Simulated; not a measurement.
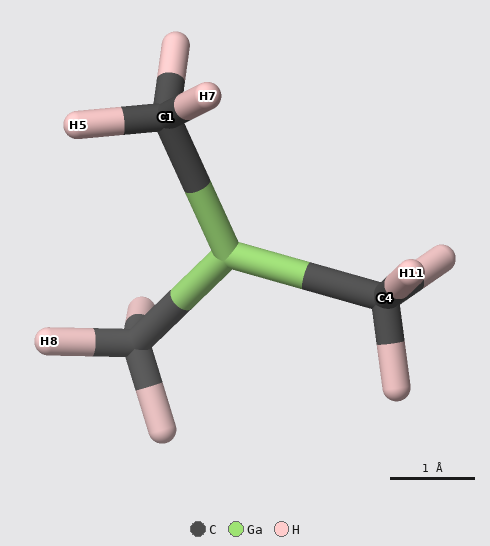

**Figure 1.** The structure as given in the input (stick view, seen at a tilt; atoms are numbered from 1 in the order of the input). Sticks mark near contacts.

**Geometry relaxation, with input and output: C3H9Ga (charge +1) (part 1 of 2)**

System: C3H9Ga, charge +1, multiplicity 2.
Method: HF/3-21G, UHF.

The geometry was optimised with HF/3-21G. Figures and captions count atoms from 1; the log counts them from 0 in places.

## Input
```yaml
basis:
  gaussian: {orbitals: 3-21G.json}
crystal:
  periodic: [false, false, false]
  atoms:
    - symbol: C
      position_ang: [-0.395596, 1.677133, -0.990590]
    - symbol: Ga
      position_ang: [0.020032, -0.009869, -0.021586]
    - symbol: C
      position_ang: [1.407859, -0.015151, 1.403744]
    - symbol: C
      position_ang: [-0.996557, -1.670231, -0.430373]
    - symbol: H
      position_ang: [0.488889, 2.294764, -1.121478]
    - symbol: H
      position_ang: [-1.120135, 2.273541, -0.437398]
    - symbol: H
      position_ang: [-0.820938, 1.486647, -1.971803]
    - symbol: H
      position_ang: [2.212732, 0.681354, 1.184980]
    - symbol: H
      position_ang: [1.843839, -1.000624, 1.540945]
    - symbol: H
      position_ang: [0.981527, 0.282511, 2.360998]
    - symbol: H
      position_ang: [-1.309653, -1.706040, -1.470178]
    - symbol: H
      position_ang: [-1.899212, -1.731194, 0.176448]
    - symbol: H
      position_ang: [-0.412808, -2.562851, -0.223720]
total_charge: 1
magnetization: {spin_polarized: true, initial_magnetization: 1}
hamiltonian: {xc: hf}
relax: {}
```

Launched with:
```bash
dft run in.yaml --threads 1 --pin off --max-ram 3480MiB --events-out events.jsonl --progress --plain --runs-dir runs
```

## Output
```
The last accepted step is kept in runs//last_step.txt (removed where the run ends without a failure and the disk answers)
Functional definition: HF
  name "HF"
  exchange = exact_x
  correlation = 0
822 factors; integrals over basis functions are off by at most 5.6e-4 eV
mean field evaluation 1: about -55283.6758 eV, gradient 2.5e1 eV
mean field evaluation 2: about -55283.6732 eV, gradient 2.5e1 eV
mean field evaluation 4: about -55286.8264 eV, gradient 2.0e0 eV
mean field evaluation 8: about -55286.9030 eV, gradient 5.9e-2 eV
mean field evaluation 16: about -55286.9028 eV, gradient 4.0e-3 eV
mean field evaluation 32: about -55286.8511 eV, gradient 1.2e0 eV
mean field evaluation 64: about -55286.7695 eV, gradient 3.1e0 eV
mean field evaluation 96: about -55286.8992 eV, gradient 2.4e-2 eV
mean field evaluation 128: about -55286.8992 eV, gradient 5.8e-3 eV
mean field -55286.90297274 eV, -2031.7562094393 hartree, gradient 5.9e-8 eV, S^2 0.771531; 2 other end points of the search recorded, 0 dependent functions left out
the calculation of the forces begins
reference -55286.90297274 eV, -2031.7562094393 hartree; 29, 28 occupied and 39, 40 virtual orbitals, 822 factors
relax step   1: F+E_penalty+E_count = -55286.90297274 eV  Δ(F+E_penalty+E_count) = +0.000e0 eV  max|allowed force component| = 4.618e0 eV/Å  Δτ_max = 0.0000 Å  (312 SCF iters, accepted)
these checks for a lower state are left out or cut short: starts, cluster_reference, orbital_swaps, neighbouring_geometries, increment
822 factors; integrals over basis functions are off by at most 5.8e-4 eV
mean field -55287.69506446 eV, -2031.7853182732 hartree, gradient 3.1e-5 eV, S^2 0.764851; 1 other end points of the search recorded, 0 dependent functions left out
[... from here on the field's lines of each further geometry are left out, up to the last ...]
relax step   2: F+E_penalty+E_count = -55287.69506446 eV  Δ(F+E_penalty+E_count) = -7.921e-1 eV  max|allowed force component| = 2.138e0 eV/Å  Δτ_max = 0.1922 Å  (49 SCF iters, accepted)
relax step   3: F+E_penalty+E_count = -55288.01154442 eV  Δ(F+E_penalty+E_count) = -3.165e-1 eV  max|allowed force component| = 5.899e-1 eV/Å  Δτ_max = 0.1507 Å  (36 SCF iters, accepted)
relax step   4: F+E_penalty+E_count = -55288.09179786 eV  Δ(F+E_penalty+E_count) = -8.025e-2 eV  max|allowed force component| = 5.247e-1 eV/Å  Δτ_max = 0.1446 Å  (41 SCF iters, accepted)
relax step   5: F+E_penalty+E_count = -55288.11293197 eV  Δ(F+E_penalty+E_count) = -2.113e-2 eV  max|allowed force component| = 1.870e-1 eV/Å  Δτ_max = 0.0718 Å  (37 SCF iters, accepted)
relax step   6: F+E_penalty+E_count = -55288.11794939 eV  Δ(F+E_penalty+E_count) = -5.017e-3 eV  max|allowed force component| = 8.754e-2 eV/Å  Δτ_max = 0.0621 Å  (35 SCF iters, accepted)
relax step   7: F+E_penalty+E_count = -55288.12057601 eV  Δ(F+E_penalty+E_count) = -2.627e-3 eV  max|allowed force component| = 4.509e-2 eV/Å  Δτ_max = 0.0475 Å  (38 SCF iters, accepted)
relax step   8: F+E_penalty+E_count = -55288.12198432 eV  Δ(F+E_penalty+E_count) = -1.408e-3 eV  max|allowed force component| = 1.545e-1 eV/Å  Δτ_max = 0.1063 Å  (37 SCF iters, accepted)
relax step   9: F+E_penalty+E_count = -55288.12450165 eV  Δ(F+E_penalty+E_count) = -2.517e-3 eV  max|allowed force component| = 5.625e-2 eV/Å  Δτ_max = 0.0253 Å  (37 SCF iters, accepted)
relax step  10: F+E_penalty+E_count = -55288.12678213 eV  Δ(F+E_penalty+E_count) = -2.280e-3 eV  max|allowed force component| = 2.207e-2 eV/Å  Δτ_max = 0.0585 Å  (37 SCF iters, accepted)
relax step  11: F+E_penalty+E_count = -55288.11762522 eV  Δ(F+E_penalty+E_count) = +9.157e-3 eV  max|allowed force component| = 4.361e-1 eV/Å  Δτ_max = 0.1781 Å  (35 SCF iters, rejected (line search))
relax step  12: F+E_penalty+E_count = -55288.12732408 eV  Δ(F+E_penalty+E_count) = -5.419e-4 eV  max|allowed force component| = 7.172e-2 eV/Å  Δτ_max = 0.0406 Å  (38 SCF iters, accepted)
relax step  13: F+E_penalty+E_count = -55288.12836707 eV  Δ(F+E_penalty+E_count) = -1.043e-3 eV  max|allowed force component| = 1.371e-1 eV/Å  Δτ_max = 0.0975 Å  (35 SCF iters, accepted)
relax step  14: F+E_penalty+E_count = -55288.12954781 eV  Δ(F+E_penalty+E_count) = -1.181e-3 eV  max|allowed force component| = 4.039e-2 eV/Å  Δτ_max = 0.0109 Å  (40 SCF iters, accepted)
relax step  15: F+E_penalty+E_count = -55288.13002788 eV  Δ(F+E_penalty+E_count) = -4.801e-4 eV  max|allowed force component| = 2.517e-3 eV/Å  Δτ_max = 0.0256 Å  (39 SCF iters, accepted)
relax step  16: F+E_penalty+E_count = -55288.13033945 eV  Δ(F+E_penalty+E_count) = -3.116e-4 eV  max|allowed force component| = 5.493e-2 eV/Å  Δτ_max = 0.0735 Å  (37 SCF iters, accepted)
relax step  17: F+E_penalty+E_count = -55288.13066696 eV  Δ(F+E_penalty+E_count) = -3.275e-4 eV  max|allowed force component| = 1.743e-2 eV/Å  Δτ_max = 0.0111 Å  (38 SCF iters, accepted)
relax step  18: F+E_penalty+E_count = -55288.13074914 eV  Δ(F+E_penalty+E_count) = -8.217e-5 eV  max|allowed force component| = 1.875e-3 eV/Å  Δτ_max = 0.0092 Å  (30 SCF iters, accepted)
relax step  19: F+E_penalty+E_count = -55288.13080265 eV  Δ(F+E_penalty+E_count) = -5.352e-5 eV  max|allowed force component| = 4.721e-3 eV/Å  Δτ_max = 0.0227 Å  (38 SCF iters, accepted)
the calculation of the forces begins
reference -55288.13082742 eV, -2031.8013322667 hartree; 29, 28 occupied and 39, 40 virtual orbitals, 822 factors
relax step  20: F+E_penalty+E_count = -55288.13082742 eV  Δ(F+E_penalty+E_count) = -2.477e-5 eV  max|allowed force component| = 9.049e-3 eV/Å  Δτ_max = 0.0240 Å  (37 SCF iters, accepted)
822 factors; integrals over basis functions are off by at most 6.3e-4 eV
mean field evaluation 288: about -55287.6675 eV, gradient 8.9e0 eV
```

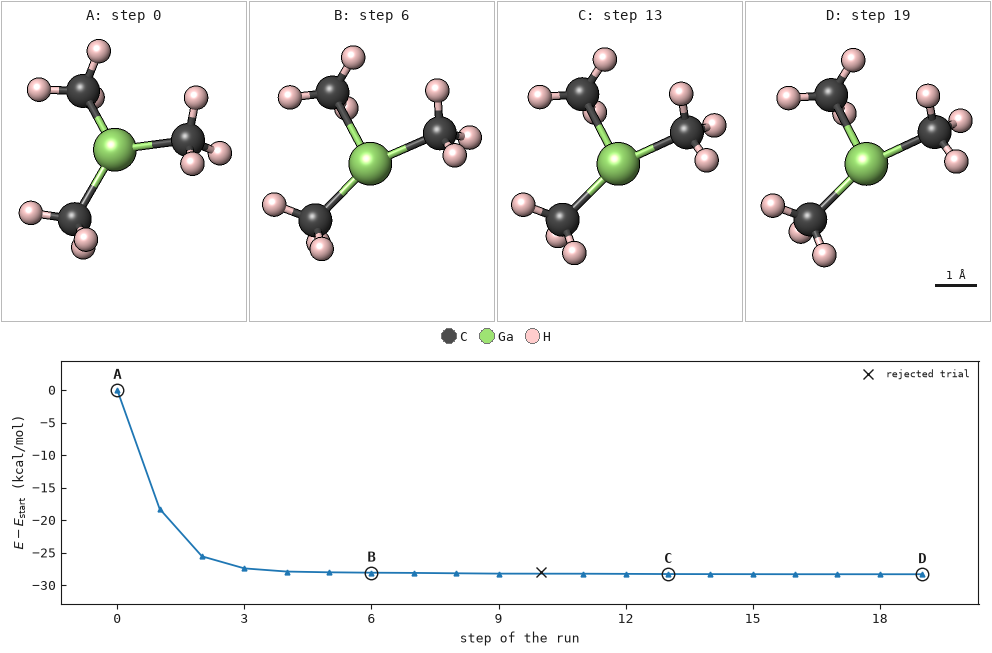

**Figure 2.** Frames of the relaxation (ball-and-stick view, seen at a tilt) above the curves, on which the letters mark them (the first geometry is step 0 here and step 1 in the log).

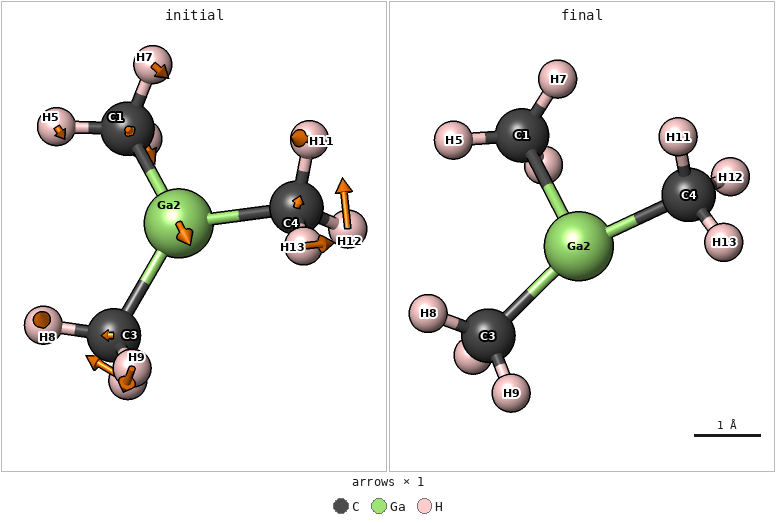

**Figure 3.** Before (left) and after (right) the relaxation, at one scale (ball-and-stick view, seen at a tilt). The orange arrows give the displacements, at true length. The atom that moves furthest after the best rigid fit is H12 (0.81 Å). Largest moves by element: H 0.81 Å, Ga 0.49 Å, C 0.21 Å. Among the contacts that change: C1–Ga2 1.989 → 2.443 Å, Ga2–C3 1.989 → 1.942 Å, C1–H5 1.087 → 1.077 Å. Among the angles that change: C3–Ga2–C4 120.1° → 155.2°, C1–Ga2–C4 120.1° → 102.5°, C1–Ga2–C3 119.8° → 102.3°. The energy falls by 28.3 kcal/mol in 19 geometry steps. The largest force component goes from 4.6 to 0.009 eV/Å. The line search rejected the trial step at point 10 (counted from 0) and went back. (Atoms are counted from 1 in the order of the input.)

```
mean field -55288.13082742 eV, -2031.8013322667 hartree, gradient 1.4e-5 eV, S^2 0.758415; 1 other end points of the search recorded, 0 dependent functions left out
the calculation of the forces begins
reference -55288.13082742 eV, -2031.8013322667 hartree; 29, 28 occupied and 39, 40 virtual orbitals, 822 factors
Total energy: -55288.13082742 eV, -2031.8013322667 hartree
Atom 0 at    -0.539640     1.691032    -0.817827 Å, force     0.002645    -0.001347     0.000157 eV/Å
Atom 1 at     0.135542    -0.424106     0.201914 Å, force    -0.001487     0.001710     0.000340 eV/Å
Atom 2 at     1.566706     0.127945     1.392158 Å, force     0.006116     0.003597     0.004096 eV/Å
Atom 3 at    -1.065545    -1.698026    -0.637167 Å, force    -0.000658    -0.000669    -0.001690 eV/Å
Atom 4 at     0.428865     2.151537    -0.912030 Å, force    -0.002589     0.000116     0.000519 eV/Å
Atom 5 at    -1.178089     2.043127    -0.023472 Å, force     0.000261    -0.000695    -0.002182 eV/Å
Atom 6 at    -1.014255     1.319458    -1.709027 Å, force     0.000182     0.001307     0.001468 eV/Å
Atom 7 at     2.444563     0.449992     0.840677 Å, force    -0.007979    -0.003628     0.007257 eV/Å
Atom 8 at     1.852373    -0.715416     2.013971 Å, force    -0.001298     0.008661    -0.004831 eV/Å
Atom 9 at     1.266428     0.941112     2.044529 Å, force     0.004111    -0.009049    -0.006448 eV/Å
Atom 10 at    -0.858386    -1.806620    -1.696951 Å, force    -0.001224    -0.000627     0.002116 eV/Å
Atom 11 at    -2.106108    -1.411633    -0.528292 Å, force     0.002140    -0.000519     0.000354 eV/Å
Atom 12 at    -0.932474    -2.668413    -0.168495 Å, force    -0.000219     0.001143    -0.001155 eV/Å
Dipole moment:    -0.075212     0.237871    -0.115186 e Å
```

## Trajectory as extended XYZ (Å, eV, eV/Å), 20 frames, from step=1 to step=20
```
13
Properties=species:S:1:pos:R:3:forces:R:3 step=1 energy=-55286.90297
C    -0.3956    1.6771   -0.9906   -1.0505   4.6179  -2.5053
Ga    0.0200   -0.0099   -0.0216    0.7481  -3.9455   2.0420
C     1.4079   -0.0152    1.4037    0.4760   1.3593   0.1948
C    -0.9966   -1.6702   -0.4304   -0.8042   0.5159  -0.7915
H     0.4889    2.2948   -1.1215    0.5318  -0.7352   0.4777
H    -1.1201    2.2735   -0.4374   -0.0035  -0.7661   0.7513
H    -0.8209    1.4866   -1.9718    0.1077  -1.0891   0.1937
H     2.2127    0.6814    1.1850    0.0178  -0.0945   0.1285
H     1.8438   -1.0006    1.5409   -0.3208  -0.1923  -0.4863
H     0.9815    0.2825    2.3610   -0.1329   0.0383  -0.1617
H    -1.3097   -1.7060   -1.4702   -0.0402  -0.1585   0.0759
H    -1.8992   -1.7312    0.1764    0.0745   0.1504  -0.0026
H    -0.4128   -2.5629   -0.2237    0.3963   0.2993   0.0835
13
Properties=species:S:1:pos:R:3:forces:R:3 step=2 energy=-55287.69506
C    -0.3782    1.6539   -0.9650   -0.5448   2.1376  -1.2939
Ga    0.0445   -0.1480    0.0507    0.3213  -1.3670   0.8994
C     1.4711    0.1369    1.4222   -0.5651  -0.3204  -0.4781
C    -1.1081   -1.6562   -0.5386    0.4601   0.4034   0.3121
H     0.5855    2.1700   -1.0323   -0.4427  -0.4219   0.1595
H    -1.1099    2.1385   -0.3020    0.4413  -0.4397  -0.2239
H    -0.7908    1.3039   -1.9205    0.2665   0.0013   0.6435
H     2.2922    0.8138    1.2151   -0.2113  -0.0746  -0.1700
H     1.8467   -0.8864    1.4856    0.2452   0.2068   0.3185
H     1.0154    0.4066    2.3729    0.0826  -0.0581  -0.0921
H    -1.4179   -1.7185   -1.5759    0.1636   0.1842   0.1027
H    -1.9908   -1.7129    0.0952    0.0866  -0.0370  -0.0623
H    -0.4597   -2.5015   -0.3075   -0.3032  -0.2146  -0.1154
13
Properties=species:S:1:pos:R:3:forces:R:3 step=3 energy=-55288.01154
C    -0.3887    1.7125   -0.9872   -0.2627   0.5107  -0.2995
Ga    0.0660   -0.2533    0.1111    0.2236  -0.4519   0.2807
C     1.4747    0.1194    1.4208   -0.0736  -0.3195  -0.1493
C    -1.1025   -1.6783   -0.5348    0.1882  -0.0268   0.0670
H     0.5961    2.1787   -1.0210   -0.4477  -0.2171   0.0187
H    -1.1094    2.1283   -0.2734    0.3932  -0.2141  -0.3880
H    -0.7923    1.2988   -1.9148    0.2124   0.2383   0.4754
H     2.2302    0.8417    1.1184   -0.1474  -0.2264   0.0496
H     1.9444   -0.8624    1.5978   -0.0504   0.5899   0.0375
H     1.0203    0.4546    2.3510    0.1493  -0.0271  -0.0233
H    -1.3740   -1.6352   -1.5870    0.1056  -0.0247   0.2029
H    -2.0149   -1.6976    0.0579    0.0351  -0.0719  -0.0930
H    -0.5499   -2.6073   -0.3389   -0.3256   0.2405  -0.1786
13
Properties=species:S:1:pos:R:3:forces:R:3 step=4 energy=-55288.09180
C    -0.4051    1.7095   -0.9901   -0.1485   0.1829  -0.0686
Ga    0.0993   -0.3484    0.1693    0.0110  -0.1306   0.1125
C     1.4956    0.1204    1.4407    0.2848  -0.2703   0.1240
C    -1.1150   -1.6897   -0.5454    0.0469  -0.3122  -0.0636
H     0.5781    2.1568   -1.0145   -0.1195  -0.0944   0.0044
H    -1.1142    2.1240   -0.2808    0.1610  -0.1267  -0.1332
H    -0.8077    1.3160   -1.9141    0.0961   0.0461   0.1889
H     2.2105    0.8535    1.0689   -0.1221  -0.2077   0.0772
H     2.0363   -0.8076    1.6951   -0.2085   0.5247  -0.1621
H     1.0677    0.5059    2.3648    0.0244  -0.0028  -0.1042
H    -1.3406   -1.5751   -1.6048    0.0900  -0.0514   0.2235
H    -2.0575   -1.6921    0.0000    0.0830   0.0440  -0.0568
H    -0.6474   -2.6733   -0.3892   -0.1985   0.3982  -0.1420
13
Properties=species:S:1:pos:R:3:forces:R:3 step=5 energy=-55288.11293
C    -0.4144    1.6915   -0.9774   -0.0167  -0.1151   0.0863
Ga    0.1109   -0.3895    0.2030   -0.0087  -0.0165  -0.0015
C     1.5091    0.1326    1.4453    0.1323  -0.1200   0.1297
C    -1.1218   -1.6815   -0.5628   -0.0161  -0.1870   0.0050
H     0.5700    2.1264   -1.0032   -0.0402   0.0217  -0.0286
H    -1.1119    2.0761   -0.2485    0.0308   0.0226  -0.0649
H    -0.8178    1.2737   -1.8842    0.0180   0.0670   0.0196
H     2.2143    0.8479    1.0337   -0.0538  -0.0632   0.0118
H     2.0629   -0.7634    1.7358   -0.0883   0.1838  -0.0788
H     1.0884    0.5608    2.3526    0.0055   0.0017  -0.0775
H    -1.3010   -1.5413   -1.6247    0.0441  -0.0105   0.0995
H    -2.0835   -1.6528   -0.0541    0.0663   0.0329  -0.0422
H    -0.7054   -2.6805   -0.4155   -0.0732   0.1828  -0.0583
```

Cost: the run behind this (13 atoms in its input) needed 40 s of wall time on one thread of Intel Xeon Platinum 8375C (Ice Lake). The host was shared, and the program was a development build.
